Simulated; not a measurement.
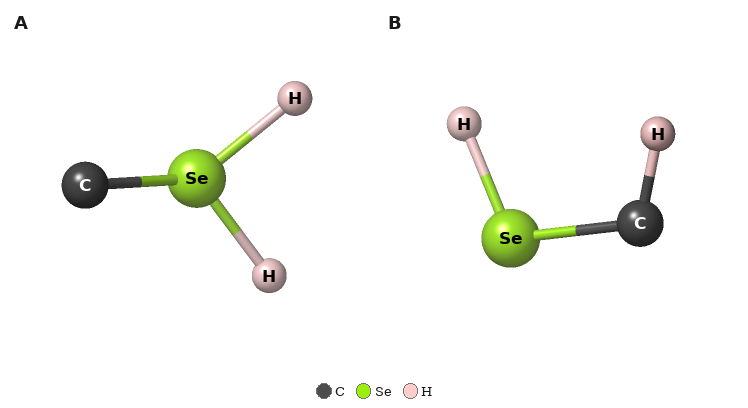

2 stationary structures of one formula. Geometries: PBE0-D4/def2-TZVP. Electronic energies: RHF-CCSD(T) (frozen core)/def2-TZVPP, without zero-point energy. No frequency run is at hand to confirm each as a minimum.

Which is lowest in energy, and by how much?

B is lowest (Cs); A lies 344.0 kJ/mol above it (Cs).

Give E(B) − E(A) in kJ/mol at these levels too: PBE0-D4/def2-TZVP; ωB97M-V/def2-TZVPP; B3LYP-D4/def2-TZVPP; PBE-D4/def2-TZVPP; PBE0-D4/def2-TZVPP; r2SCAN-D4/def2-TZVPP; RHF-CCSD(T) (frozen core)/def2-TZVPP.

```
                               level  E(B) − E(A) (kJ/mol)
                   PBE0-D4/def2-TZVP                −348.3
                  ωB97M-V/def2-TZVPP                −357.0
                 B3LYP-D4/def2-TZVPP                −348.5
                   PBE-D4/def2-TZVPP                −333.2
                  PBE0-D4/def2-TZVPP                −348.6
                r2SCAN-D4/def2-TZVPP                −342.9
RHF-CCSD(T) (frozen core)/def2-TZVPP                −344.0
```

Timing: 14 timed runs behind this (inputs of 4 atoms) needed 0.8 to 15 s of wall time each (median 1.9 s), on 2 threads of Arm Neoverse V1. Among them: PBE-D4/def2-TZVPP (2 runs), 0.8 to 0.85 s each; PBE0-D4/def2-TZVP (2 runs), 7.5 to 15 s each. This isn't a like-for-like benchmark. The hosts were shared with other jobs. The program was a development build.
